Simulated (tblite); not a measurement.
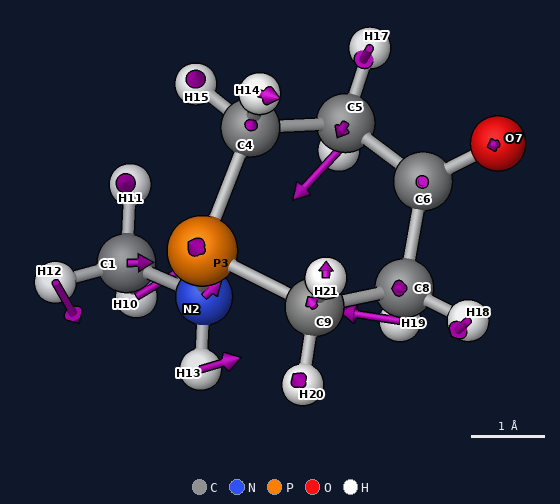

This is a relaxation of C$_{6}$H$_{12}$NOP. The starting structure is drawn; purple arrows show the displacements, 5 times their true length. The two geometries are superimposed by the best rigid fit.

The picture is a ball-and-stick view, seen at a tilt.

The calculation used GFN2-xTB geometry optimisation, gas phase in tblite 0.8.0. 

Which element moves most?

Answer. Hydrogen: up to 0.24 Å, against 0.08 Å for phosphorus.

What happened in the run?

Answer. The largest move after the best rigid fit is that of an H atom, 0.24 Å. Largest moves by element: H 0.24 Å, P 0.08 Å, C 0.08 Å, N 0.07 Å, O 0.04 Å. Near-neighbour distances that change, for instance: N–P 1.692 → 1.734 Å, C–N 1.479 → 1.457 Å, C–O 1.226 → 1.206 Å, C–C 1.513 → 1.531 Å. Bond angles that change, for instance: C–C–H 112.7° → 109.0°, N–P–C 101.7° → 98.2°, P–N–H 111.3° → 108.0°. After 70 geometry steps the energy has fallen by 0.150 eV.
